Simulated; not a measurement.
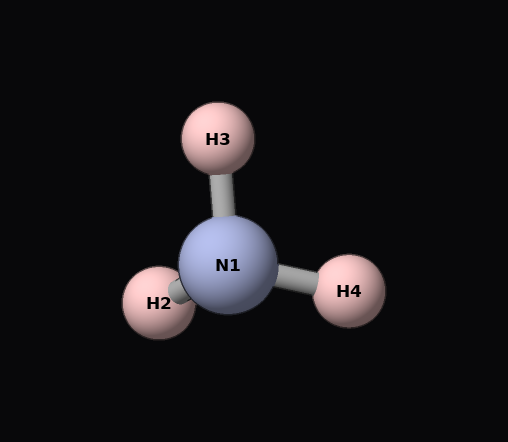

The questions are on Mulliken charges. The geometry was computed by an optimisation with PBE0-D4/def2-TZVP. No frequency run is at hand to confirm it as a minimum. Level of theory: RKS PBE0-D4/def2-TZVP.

Give the Mulliken charges atom by atom.

```csv
atom,value (e)
N1,−0.70
H2,0.23
H3,0.23
H4,0.23
```

Mulliken values depend strongly on the basis set and can even reverse the polarity of a bond.

Timing: the PBE0-D4/def2-TZVP relaxation behind this (4 atoms in its input) took 0.75 s of wall time on 2 threads of Intel Xeon 6975P-C. The host was shared, so the time is rough. The program was a development build.
